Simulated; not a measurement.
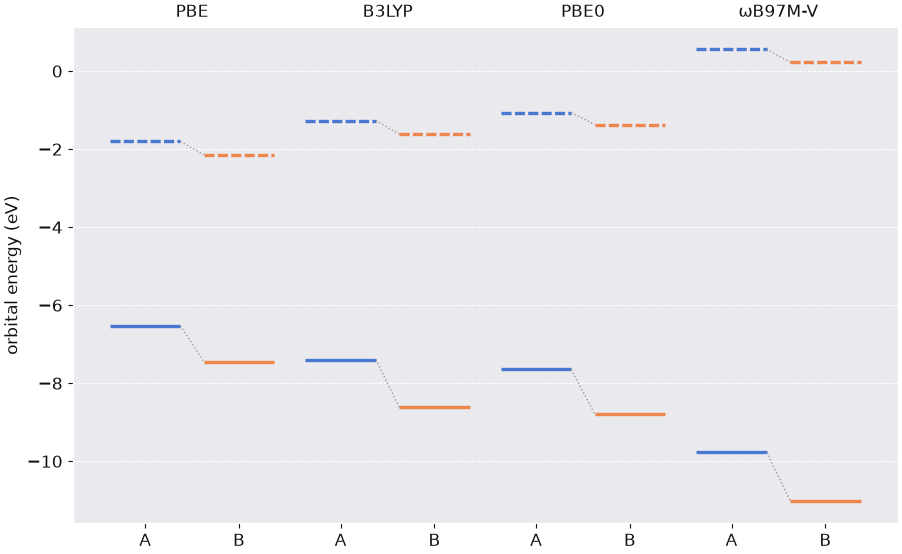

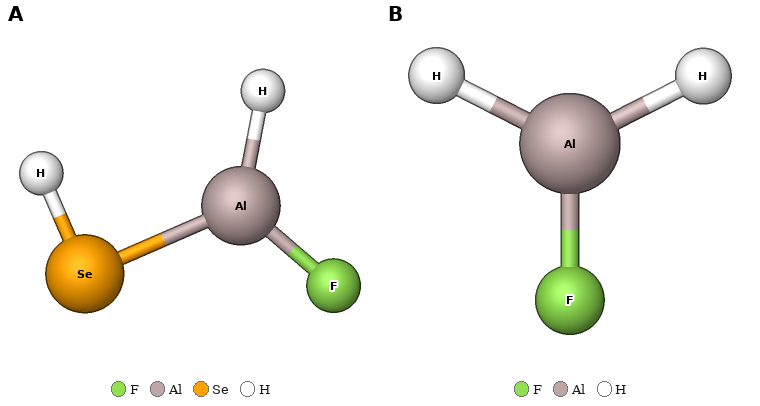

One change: A, AlH₂SeF (SMILES [F][AlH][SeH]), becomes B, AlH₂F (SMILES [F][AlH2]). SeH on Al is replaced by H. HOMO (solid) and LUMO (dashed) computed in def2-TZVPP at PBE0-D4/def2-TZVP geometries, both minima by their frequencies, gas phase. Empty levels above zero depend strongly on the basis.

Question: What does the change do to HOMO and LUMO?

Answer: PBE: the HOMO falls by 0.93 eV, the LUMO falls by 0.34 eV, and the separation goes from 4.72 to 5.31 eV. B3LYP: the HOMO falls by 1.22 eV, the LUMO falls by 0.35 eV, and the separation goes from 6.13 to 7.00 eV. PBE0: the HOMO falls by 1.14 eV, the LUMO falls by 0.31 eV, and the separation goes from 6.58 to 7.42 eV. ωB97M-V: the HOMO falls by 1.24 eV, the LUMO falls by 0.34 eV, and the separation goes from 10.33 to 11.24 eV.

Question: Do the functionals agree on the effect?

Answer: They agree on the direction for both levels; the HOMO shift lies between −1.24 and −0.93 eV and the LUMO shift between −0.35 and −0.31 eV, while the separations themselves differ by up to 5.9 eV between functionals.
